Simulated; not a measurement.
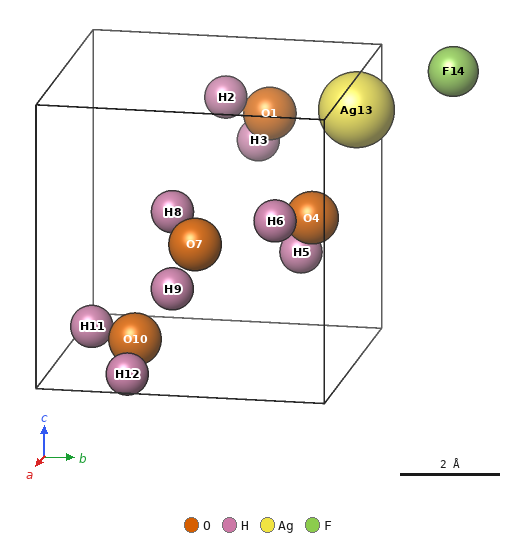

*The input geometry (spheres-only view of the cell of the calculation, seen slightly off an axis; atoms are numbered from 1 in the order of the input).*

**Run report: AgH₈O₄F, molecular dynamics (part 1 of 2)**

- system: AgH₈O₄F (disordered cell, 14 atoms in the cell)
- method: DFT LDA, scalar-relativistic, plane waves, PAW, no spin polarisation

It belongs to a series of runs on one base structure; here: dynamics from the last frame of the run before. Figures and captions count atoms from 1; the log counts them from 0 in places.

The input:
```yaml
crystal:
  lattice:
    - [5.973961, 0.0, 0.0]
    - [0.0, 5.973961, 0.0]
    - [0.0, 0.0, 5.973961]
  atoms:
    - { symbol: O, position: [0.94712077, 0.60214497, 0.72200333] }
    - { symbol: H, position: [1.00700801, 0.46150522, 0.78836935] }
    - { symbol: H, position: [0.84768618, 0.54263417, 0.59961598] }
    - { symbol: O, position: [0.37396499, 0.83331273, 0.48006444] }
    - { symbol: H, position: [0.31154287, 0.78234635, 0.34013426] }
    - { symbol: H, position: [0.50766056, 0.73123073, 0.49872331] }
    - { symbol: O, position: [0.61747434, 0.47566773, 0.43144112] }
    - { symbol: H, position: [0.50908657, 0.3758596, 0.51325403] }
    - { symbol: H, position: [0.62755677, 0.39870868, 0.27386726] }
    - { symbol: O, position: [0.6504381, 0.27385414, 1.09589677] }
    - { symbol: H, position: [0.60761982, 0.1154387, 1.12129044] }
    - { symbol: H, position: [0.79082307, 0.27480745, 1.01038514] }
    - { symbol: Ag, position: [0.08656154, 0.93020402, -0.21067923] }
    - { symbol: F, position: [1.06264053, 0.26122099, 0.93518717] }
basis:
  ecutwfc: 420.0
kpoints:
  mp_grid: { grid: [1, 1, 1] }
hamiltonian:
  xc: lda
scf:
  occupations: { method: fermi_dirac, width: 0.02 }
  lower_state_search: "off"
md:
  timestep: 0.5
  n_steps: 400
  ensemble: nvt_langevin
  temperature: 400.0
  initial_velocities: maxwell_boltzmann
  seed: 206579
  friction: 0.02
```

Hardware: 1 thread of AMD EPYC (Zen 4), 16 GiB of memory available, shared host.

Launch command:
```bash
dft run input.yaml --threads 1 --pin off --max-ram 3072MiB --backend cpu --events-out ev --progress --plain --runs-dir out
```

What the program printed:
```
Warning: md: disabling space-group detection — thermal motion breaks the input geometry's symmetry, so no spatial operation reduces the k-mesh or symmetrises the density; time reversal is kept, so that k and −k are solved as one point where they differ and the mesh holds both, and exact exchange and, on two spinor components, a DFT+U term hold to it where the run has them: on two components no moment then forms, and a state that bears one, which a typed moment (crystal.atoms[].spin; refused beside efield: under a hybrid functional) reaches, can lie lower, under hf by electronvolts; crystal.symmetry.detect: false (a key that needs symmetry detection or time reversal refuses this as the deck is read) with time_reversal: false beside it drops time reversal too
Engine: dft, x86_64-unknown-linux-gnu
Pseudopotentials: kind: paw
Pseudopotential: O, paw, valence charge 6, recommended cutoff 420 eV (normal), O.paw
Pseudopotential: H, paw, valence charge 1, recommended cutoff 420 eV (normal), H.paw
Pseudopotential: Ag, paw, valence charge 19, recommended cutoff 420 eV (normal), Ag.paw
Pseudopotential: F, paw, valence charge 7, recommended cutoff 420 eV (normal), F.paw
Functional definition: SPW92
  exchange = slater_x
  correlation = pw_c
Crystal: 14 atoms, lattice volume = 213.200 Å³
Basis set: ecut = 420 eV, 4139 PW (Γ)
Bands: 43, of which v1, the nominal top of the filled ones, is band 29 counted from 1 (28 counted from 0)
Symmetry: 1 space group operations
k-points: 1
Non-local potential: O, projectors of the file, l = 0: 2, l = 1: 2, l = 2: 1
Non-local potential: H, projectors of the file, l = 0: 2, l = 1: 1
Non-local potential: Ag, projectors of the file, l = 0: 3, l = 1: 2, l = 2: 2, l = 3: 1
Non-local potential: F, projectors of the file, l = 0: 2, l = 1: 2, l = 2: 1
PAW form: soft (Blöchl's): semilocal exchange-correlation on the pseudo side does not see the compensation charge
PAW frozen core: O, regenerated for the run's functional, and the local potential with it (the file was generated under x = pbe(κ = 0.804, μ = 0.2195149727645171), c = pbe(β = 0.06672455060314922))
PAW frozen core: Ag, regenerated for the run's functional, and the local potential with it (the file was generated under x = pbe(κ = 0.804, μ = 0.2195149727645171), c = pbe(β = 0.06672455060314922))
PAW frozen core: F, regenerated for the run's functional, and the local potential with it (the file was generated under x = pbe(κ = 0.804, μ = 0.2195149727645171), c = pbe(β = 0.06672455060314922))
PAW one-centre angular grid: O, 110 points (default); XC on 64 Gauss nodes
PAW one-centre angular grid: H, 110 points (default); XC on 64 Gauss nodes
PAW one-centre angular grid: Ag, 590 points (default); XC on 64 Gauss nodes
PAW one-centre angular grid: F, 110 points (default); XC on 64 Gauss nodes
Initial density: superposition of atomic densities (neutral atoms: chi_scale 0, normalization atom), corrected by the library's trained network
Initial wavefunctions: pseudopotential atomic-orbital guess
Functional: x = slater, c = lda
SCF iter   1: F=—  HF=-10596.934077 eV  |F-HF|=—  |Δ(HF+E_count)|=         —  Δρ=9.00e-3  dr2=1.25e-1  ethr=1.77e-3  ⟨swp⟩=7.0  Hψ=216  notcnv=0
preconditioner: auto → Resta (q_TF=auto, 2.196 Å⁻¹)  ε∞=2.5  [insulator: Δε(μ)=2.743 eV  Ē_g=14.604 eV  σ=0.020 eV  W_gap=1.00  n_scr=32 (ndim 8)  ℏωp=18.0 eV  f_vac=0.430  D(μ)=0.00/eV (n_scr^D=0)  ε∞_Penn≈2.5]
SCF iter   2: F=—  HF=-10596.902649 eV  |F-HF|=—  |Δ(HF+E_count)|=   3.14e-2  Δρ=3.79e-3  dr2=1.90e-2  ethr=2.16e-4  ⟨swp⟩=3.0  Hψ=72  notcnv=0  defer=7
SCF iter   3: F=—  HF=-10596.898798 eV  |F-HF|=—  |Δ(HF+E_count)|=   3.85e-3  Δρ=1.70e-3  dr2=5.01e-3  ethr=3.28e-5  ⟨swp⟩=2.0  Hψ=61  notcnv=0  defer=7
SCF iter   4: F=—  HF=-10596.898145 eV  |F-HF|=—  |Δ(HF+E_count)|=   6.52e-4  Δρ=4.83e-4  dr2=4.24e-4  ethr=8.64e-6  ⟨swp⟩=2.0  Hψ=63  notcnv=0  defer=7
SCF iter   5: F=—  HF=-10596.898212 eV  |F-HF|=—  |Δ(HF+E_count)|=   6.69e-5  Δρ=2.75e-4  dr2=1.44e-4  ethr=7.31e-7  ⟨swp⟩=2.0  Hψ=61  notcnv=0  defer=7
SCF iter   6: F=—  HF=-10596.898237 eV  |F-HF|=—  |Δ(HF+E_count)|=   2.52e-5  Δρ=9.27e-5  dr2=2.13e-5  ethr=2.49e-7  ⟨swp⟩=2.0  Hψ=48  notcnv=0  defer=7
SCF iter   7: F=—  HF=-10596.898270 eV  |F-HF|=—  |Δ(HF+E_count)|=   3.23e-5  Δρ=4.02e-5  dr2=2.93e-6  ethr=3.67e-8  ⟨swp⟩=2.0  Hψ=59  notcnv=0  defer=7
SCF iter   8: F=—  HF=-10596.898294 eV  |F-HF|=—  |Δ(HF+E_count)|=   2.48e-5  Δρ=9.81e-6  dr2=1.63e-7  ethr=5.04e-9  ⟨swp⟩=2.0  Hψ=61  notcnv=0  defer=7
SCF iter   9: F=—  HF=-10596.898295 eV  |F-HF|=—  |Δ(HF+E_count)|=   2.66e-7  Δρ=4.41e-6  dr2=3.69e-8  ethr=2.81e-10  ⟨swp⟩=2.0  Hψ=57  notcnv=0  defer=7
SCF iter  10: F=-10596.898295 eV  HF=-10596.898295 eV  |F-HF|=2.60e-9  |Δ(HF+E_count)|=   6.26e-9  Δρ=1.60e-6  dr2=5.66e-9  ethr=2.41e-11  ⟨swp⟩=5.0  Hψ=142  notcnv=0
SCF 1 converged in 10 iterations: F = -10596.898295 eV  dr2 = 5.66e-9
  greatest PAW one-centre occupation: 1.002 electrons in one spin orbital (limit 2), on the Ag atom at site 12 (counted from 0), in its partial waves of l = 0
md step     0: t =     0.00 fs  T =   371.4 K  F+E_penalty+E_count = -10596.89829477 eV  E_kin = 0.672152 eV  (10 SCF iters)
Initial density: handed on by an earlier stage of this run
Initial wavefunctions: those handed on with the density
iter 1 solved again at ethr=9.08e-6 eV; its pass at ethr=3.10e-3 eV (dr2=5.27e-3 eV) is discarded
SCF iter   1: F=—  HF=-10596.872871 eV  |F-HF|=—  |Δ(HF+E_count)|=         —  Δρ=2.23e-3  dr2=5.69e-3  ethr=9.08e-6  ⟨swp⟩=4.0  Hψ=198  notcnv=0
preconditioner: auto → Resta (q_TF=auto, 2.196 Å⁻¹)  ε∞=2.5  [insulator: Δε(μ)=2.881 eV  Ē_g=14.708 eV  σ=0.020 eV  W_gap=1.00  n_scr=32 (ndim 8)  ℏωp=18.0 eV  f_vac=0.430  D(μ)=0.00/eV (n_scr^D=0)  ε∞_Penn≈2.5]
SCF iter   2: F=—  HF=-10596.871659 eV  |F-HF|=—  |Δ(HF+E_count)|=   1.21e-3  Δρ=9.43e-4  dr2=7.62e-4  ethr=9.08e-6  ⟨swp⟩=2.0  Hψ=80  notcnv=0
SCF iter   3: F=—  HF=-10596.871557 eV  |F-HF|=—  |Δ(HF+E_count)|=   1.02e-4  Δρ=4.26e-4  dr2=1.81e-4  ethr=1.31e-6  ⟨swp⟩=2.0  Hψ=61  notcnv=0
SCF iter   4: F=—  HF=-10596.871566 eV  |F-HF|=—  |Δ(HF+E_count)|=   9.52e-6  Δρ=5.74e-5  dr2=1.12e-5  ethr=3.12e-7  ⟨swp⟩=2.0  Hψ=58  notcnv=0
SCF iter   5: F=—  HF=-10596.871570 eV  |F-HF|=—  |Δ(HF+E_count)|=   4.05e-6  Δρ=6.26e-5  dr2=6.34e-6  ethr=1.93e-8  ⟨swp⟩=2.0  Hψ=68  notcnv=0
SCF iter   6: F=—  HF=-10596.871570 eV  |F-HF|=—  |Δ(HF+E_count)|=   6.62e-7  Δρ=1.40e-5  dr2=3.64e-7  ethr=1.09e-8  ⟨swp⟩=2.0  Hψ=68  notcnv=0
SCF iter   7: F=—  HF=-10596.871570 eV  |F-HF|=—  |Δ(HF+E_count)|=   3.86e-7  Δρ=9.75e-6  dr2=1.39e-7  ethr=6.28e-10  ⟨swp⟩=2.0  Hψ=68  notcnv=0
SCF iter   8: F=-10596.871570 eV  HF=-10596.871570 eV  |F-HF|=1.51e-8  |Δ(HF+E_count)|=   7.69e-9  Δρ=2.30e-6  dr2=1.20e-8  ethr=2.41e-11  ⟨swp⟩=4.0  Hψ=161  notcnv=0
SCF 2 converged in 8 iterations: F = -10596.871570 eV  dr2 = 1.20e-8
md step     1: t =     0.50 fs  T =   328.6 K  F+E_penalty+E_count = -10596.87156999 eV  E_kin = 0.594630 eV  (8 SCF iters)
[... from here on the SCF iterations and repeated set-up lines of each step are left out, up to the last step ...]
md step     2: t =     1.00 fs  T =   292.3 K  F+E_penalty+E_count = -10596.84304391 eV  E_kin = 0.528940 eV  (8 SCF iters)
md step     3: t =     1.50 fs  T =   295.5 K  F+E_penalty+E_count = -10596.82010869 eV  E_kin = 0.534777 eV  (8 SCF iters)
md step     4: t =     2.00 fs  T =   305.1 K  F+E_penalty+E_count = -10596.80197200 eV  E_kin = 0.552207 eV  (8 SCF iters)
md step     5: t =     2.50 fs  T =   270.5 K  F+E_penalty+E_count = -10596.79094250 eV  E_kin = 0.489451 eV  (5 SCF iters)
md step     6: t =     3.00 fs  T =   260.5 K  F+E_penalty+E_count = -10596.78828709 eV  E_kin = 0.471395 eV  (6 SCF iters)
md step     7: t =     3.50 fs  T =   231.6 K  F+E_penalty+E_count = -10596.79060488 eV  E_kin = 0.419093 eV  (7 SCF iters)
md step     8: t =     4.00 fs  T =   236.0 K  F+E_penalty+E_count = -10596.79878987 eV  E_kin = 0.427119 eV  (6 SCF iters)
md step     9: t =     4.50 fs  T =   269.6 K  F+E_penalty+E_count = -10596.80981667 eV  E_kin = 0.487945 eV  (6 SCF iters)
md step    10: t =     5.00 fs  T =   273.4 K  F+E_penalty+E_count = -10596.82276175 eV  E_kin = 0.494763 eV  (8 SCF iters)
md step    11: t =     5.50 fs  T =   317.3 K  F+E_penalty+E_count = -10596.83670766 eV  E_kin = 0.574202 eV  (6 SCF iters)
md step    12: t =     6.00 fs  T =   325.9 K  F+E_penalty+E_count = -10596.84942722 eV  E_kin = 0.589671 eV  (6 SCF iters)
md step    13: t =     6.50 fs  T =   319.8 K  F+E_penalty+E_count = -10596.86039366 eV  E_kin = 0.578705 eV  (6 SCF iters)
md step    14: t =     7.00 fs  T =   336.7 K  F+E_penalty+E_count = -10596.87121042 eV  E_kin = 0.609339 eV  (6 SCF iters)
md step    15: t =     7.50 fs  T =   344.4 K  F+E_penalty+E_count = -10596.87700512 eV  E_kin = 0.623182 eV  (7 SCF iters)
md step    16: t =     8.00 fs  T =   365.1 K  F+E_penalty+E_count = -10596.87432213 eV  E_kin = 0.660785 eV  (6 SCF iters)
md step    17: t =     8.50 fs  T =   339.5 K  F+E_penalty+E_count = -10596.86351778 eV  E_kin = 0.614446 eV  (6 SCF iters)
md step    18: t =     9.00 fs  T =   330.7 K  F+E_penalty+E_count = -10596.84994286 eV  E_kin = 0.598429 eV  (7 SCF iters)
md step    19: t =     9.50 fs  T =   299.0 K  F+E_penalty+E_count = -10596.84242800 eV  E_kin = 0.541049 eV  (6 SCF iters)
md step    20: t =    10.00 fs  T =   321.8 K  F+E_penalty+E_count = -10596.84607271 eV  E_kin = 0.582424 eV  (8 SCF iters)
md step    21: t =    10.50 fs  T =   315.8 K  F+E_penalty+E_count = -10596.85512419 eV  E_kin = 0.571535 eV  (6 SCF iters)
md step    22: t =    11.00 fs  T =   330.1 K  F+E_penalty+E_count = -10596.86234613 eV  E_kin = 0.597378 eV  (6 SCF iters)
md step    23: t =    11.50 fs  T =   320.3 K  F+E_penalty+E_count = -10596.86735737 eV  E_kin = 0.579705 eV  (6 SCF iters)
md step    24: t =    12.00 fs  T =   335.7 K  F+E_penalty+E_count = -10596.86284126 eV  E_kin = 0.607448 eV  (6 SCF iters)
md step    25: t =    12.50 fs  T =   304.9 K  F+E_penalty+E_count = -10596.84497098 eV  E_kin = 0.551735 eV  (6 SCF iters)
md step    26: t =    13.00 fs  T =   288.8 K  F+E_penalty+E_count = -10596.82518949 eV  E_kin = 0.522594 eV  (6 SCF iters)
md step    27: t =    13.50 fs  T =   269.6 K  F+E_penalty+E_count = -10596.81616421 eV  E_kin = 0.487834 eV  (6 SCF iters)
md step    28: t =    14.00 fs  T =   253.9 K  F+E_penalty+E_count = -10596.82587263 eV  E_kin = 0.459450 eV  (6 SCF iters)
md step    29: t =    14.50 fs  T =   263.9 K  F+E_penalty+E_count = -10596.85501657 eV  E_kin = 0.477490 eV  (6 SCF iters)
md step    30: t =    15.00 fs  T =   294.4 K  F+E_penalty+E_count = -10596.89751780 eV  E_kin = 0.532726 eV  (8 SCF iters)
md step    31: t =    15.50 fs  T =   324.7 K  F+E_penalty+E_count = -10596.94147169 eV  E_kin = 0.587580 eV  (6 SCF iters)
md step    32: t =    16.00 fs  T =   359.3 K  F+E_penalty+E_count = -10596.97436375 eV  E_kin = 0.650282 eV  (6 SCF iters)
md step    33: t =    16.50 fs  T =   370.0 K  F+E_penalty+E_count = -10596.98750905 eV  E_kin = 0.669497 eV  (7 SCF iters)
md step    34: t =    17.00 fs  T =   370.9 K  F+E_penalty+E_count = -10596.97995103 eV  E_kin = 0.671142 eV  (6 SCF iters)
md step    35: t =    17.50 fs  T =   351.5 K  F+E_penalty+E_count = -10596.96152938 eV  E_kin = 0.636028 eV  (7 SCF iters)
md step    36: t =    18.00 fs  T =   359.0 K  F+E_penalty+E_count = -10596.94218082 eV  E_kin = 0.649732 eV  (6 SCF iters)
md step    37: t =    18.50 fs  T =   333.6 K  F+E_penalty+E_count = -10596.92867157 eV  E_kin = 0.603655 eV  (6 SCF iters)
md step    38: t =    19.00 fs  T =   352.0 K  F+E_penalty+E_count = -10596.92915616 eV  E_kin = 0.636969 eV  (7 SCF iters)
md step    39: t =    19.50 fs  T =   373.6 K  F+E_penalty+E_count = -10596.94712631 eV  E_kin = 0.676110 eV  (7 SCF iters)
md step    40: t =    20.00 fs  T =   336.3 K  F+E_penalty+E_count = -10596.97201140 eV  E_kin = 0.608606 eV  (8 SCF iters)
md step    41: t =    20.50 fs  T =   368.5 K  F+E_penalty+E_count = -10596.98904105 eV  E_kin = 0.666845 eV  (6 SCF iters)
md step    42: t =    21.00 fs  T =   369.2 K  F+E_penalty+E_count = -10596.98713618 eV  E_kin = 0.668191 eV  (6 SCF iters)
md step    43: t =    21.50 fs  T =   379.2 K  F+E_penalty+E_count = -10596.96565875 eV  E_kin = 0.686218 eV  (6 SCF iters)
md step    44: t =    22.00 fs  T =   368.4 K  F+E_penalty+E_count = -10596.93020367 eV  E_kin = 0.666642 eV  (6 SCF iters)
md step    45: t =    22.50 fs  T =   365.4 K  F+E_penalty+E_count = -10596.89089598 eV  E_kin = 0.661197 eV  (7 SCF iters)
md step    46: t =    23.00 fs  T =   318.8 K  F+E_penalty+E_count = -10596.86069808 eV  E_kin = 0.576823 eV  (6 SCF iters)
md step    47: t =    23.50 fs  T =   311.0 K  F+E_penalty+E_count = -10596.85172139 eV  E_kin = 0.562854 eV  (7 SCF iters)
md step    48: t =    24.00 fs  T =   344.9 K  F+E_penalty+E_count = -10596.87065152 eV  E_kin = 0.624230 eV  (6 SCF iters)
md step    49: t =    24.50 fs  T =   372.4 K  F+E_penalty+E_count = -10596.91181890 eV  E_kin = 0.673917 eV  (6 SCF iters)
md step    50: t =    25.00 fs  T =   410.9 K  F+E_penalty+E_count = -10596.95935104 eV  E_kin = 0.743621 eV  (8 SCF iters)
md step    51: t =    25.50 fs  T =   422.6 K  F+E_penalty+E_count = -10597.00150590 eV  E_kin = 0.764690 eV  (6 SCF iters)
md step    52: t =    26.00 fs  T =   427.3 K  F+E_penalty+E_count = -10597.03499547 eV  E_kin = 0.773334 eV  (6 SCF iters)
md step    53: t =    26.50 fs  T =   420.2 K  F+E_penalty+E_count = -10597.05892578 eV  E_kin = 0.760421 eV  (6 SCF iters)
md step    54: t =    27.00 fs  T =   452.8 K  F+E_penalty+E_count = -10597.08018027 eV  E_kin = 0.819462 eV  (6 SCF iters)
md step    55: t =    27.50 fs  T =   467.7 K  F+E_penalty+E_count = -10597.10022306 eV  E_kin = 0.846455 eV  (6 SCF iters)
md step    56: t =    28.00 fs  T =   485.0 K  F+E_penalty+E_count = -10597.12084451 eV  E_kin = 0.877687 eV  (6 SCF iters)
md step    57: t =    28.50 fs  T =   523.4 K  F+E_penalty+E_count = -10597.14189389 eV  E_kin = 0.947167 eV  (6 SCF iters)
md step    58: t =    29.00 fs  T =   503.2 K  F+E_penalty+E_count = -10597.15405599 eV  E_kin = 0.910535 eV  (6 SCF iters)
md step    59: t =    29.50 fs  T =   500.2 K  F+E_penalty+E_count = -10597.15200912 eV  E_kin = 0.905210 eV  (7 SCF iters)
md step    60: t =    30.00 fs  T =   465.4 K  F+E_penalty+E_count = -10597.13787008 eV  E_kin = 0.842192 eV  (8 SCF iters)
md step    61: t =    30.50 fs  T =   456.2 K  F+E_penalty+E_count = -10597.11520872 eV  E_kin = 0.825515 eV  (7 SCF iters)
md step    62: t =    31.00 fs  T =   443.8 K  F+E_penalty+E_count = -10597.09089644 eV  E_kin = 0.803153 eV  (6 SCF iters)
md step    63: t =    31.50 fs  T =   429.3 K  F+E_penalty+E_count = -10597.07405837 eV  E_kin = 0.776962 eV  (6 SCF iters)
md step    64: t =    32.00 fs  T =   400.0 K  F+E_penalty+E_count = -10597.07017381 eV  E_kin = 0.723833 eV  (6 SCF iters)
```

Run time: the LDA dynamics run behind this (14 atoms in its input) needed 1.9 min of wall time on one thread of AMD EPYC 9R14 (Zen 4). The machine was shared, and the program was a development build.
